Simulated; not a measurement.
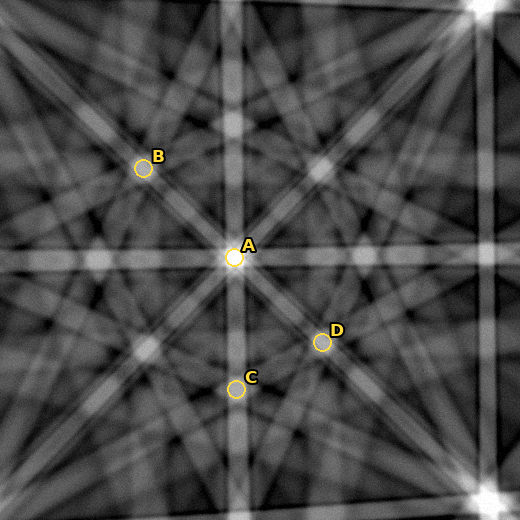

Simulated Kikuchi (electron backscatter) pattern at 10 kV: kinematic bands of width 2θ(Bragg) in gnomonic projection, seen from the camera side; the frame spans ±37° from its centre. Crystal: AcS, space group P4/nmm (No. 129), a = 5.074 Å, c = 6.667 Å. Structure: the end point of a relaxation at fixed volume with the program, DFT PBE, scalar-relativistic, plane waves, PAW; the starting structure was generated, so it need not be a known form of this composition.

Pole A is [001] and pole B is [1-13].

Index the poles C and D.

Answer. C is [012], 20.8° from A and 37.4° from B. D is [-113], 19.7° from A and 39.5° from B.

Which band joins A and B, and how wide is it?

Answer. It comes from the planes common to both zones. The strongest order is 2 2 0 with d = 1.794 Å, so the band is 2θ = 3.9° wide (λ = 0.1220 Å). Other orders of the same planes (1 1 0) lie on the same centre line with other widths.

Timing: the PBE fixed-volume relaxation behind this (4 atoms in its input) needed 85 s of wall time on 2 threads (processor not recorded). Launch command: `dft run input.yaml --threads 2 --pin off --max-ram 3072MiB --backend cpu --events-out ev --progress --plain --runs-dir out`. The program was a development build.
